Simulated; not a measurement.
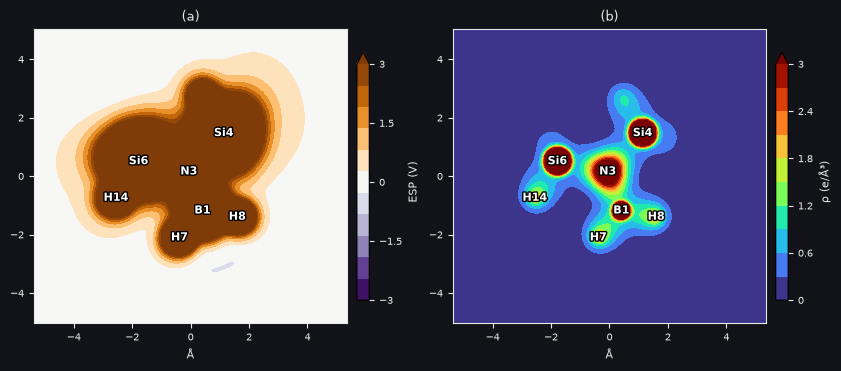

*BClH9NSi3 (SMILES BN([SiH2][SiH3])[SiH2]Cl). (a) molecular electrostatic potential; (b) electron density on the plane of atoms N3, B1 and H7.*

Geometry: PBE0-D4/def2-SVP.

These are results of an electronic-structure code, isolated molecule in a Gaussian basis; Kohn-Sham density functional theory, functional PBE0, not measurements.

```xyz
15

B    -0.4659    0.8233   -1.7447
Cl    0.1815    1.7742    2.2779
N     0.3476    0.6321   -0.6027
Si    0.7196   -1.0405   -0.0865
Si   -1.1598   -1.9717    0.9601
Si    0.9060    1.9929    0.3480
H    -0.7722    1.9402   -2.0975
H    -0.8509   -0.1434   -2.3673
H     1.1346   -1.8302   -1.2824
H     1.8715   -0.9615    0.8644
H    -1.4742   -1.2071    2.2035
H    -0.9064   -3.4043    1.3082
H    -2.3263   -1.8960    0.0276
H     0.3835    3.2541   -0.2302
H     2.3896    1.9875    0.4509
```

> Read the bonding off the picture.

- Atoms in the plane: B, N, Si and H.
- B–N (1.42 Å): ρ is about 1.8 e/Å³ halfway.
- Si–N (1.75 Å): ρ at the midpoint is about 1 e/Å³.
- B–H (1.21 Å): ρ at the midpoint is about 1.2 e/Å³.
- Si–H (1.48 Å): ρ is about 0.79 e/Å³ halfway.
- The potential has no marked negative region in this plane.

The run behind this (15 atoms in its input) took 14 s (wall time) on 2 threads of Arm Neoverse V2. The command was `dft run input.yaml --threads 2 --pin off --max-ram 6090MiB --events-out events.jsonl --progress --plain --runs-dir runs`. The host was shared, and the program was a development build.
